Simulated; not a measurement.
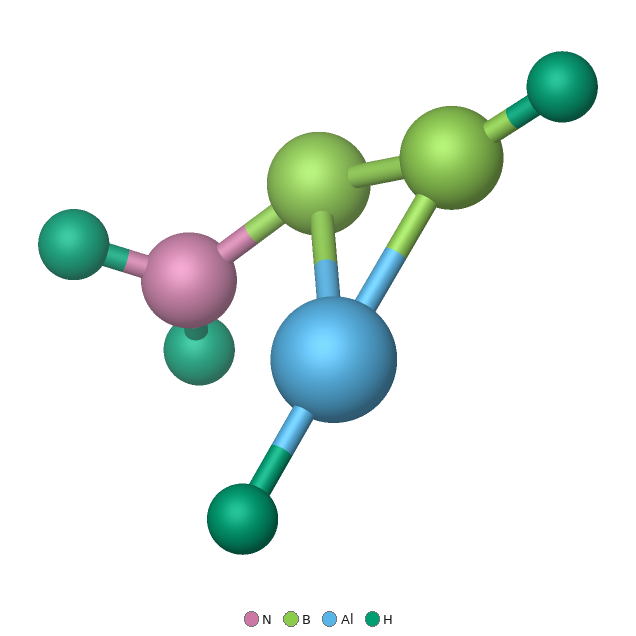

The computed structure is the end point of a PBE-D4/def2-SVP optimisation. No frequency run is at hand to confirm it as a minimum. Method: RKS PBE-D4/def2-SVP.

Give the dipole moment at this level.

4.06 D.

Give the dispersion correction at this level.

−14.0 kJ/mol.

Run time: the run behind this (8 atoms in its input) took 17 s of wall time on 2 threads of Arm Neoverse V2. The host was shared with other jobs. The program was a development build.
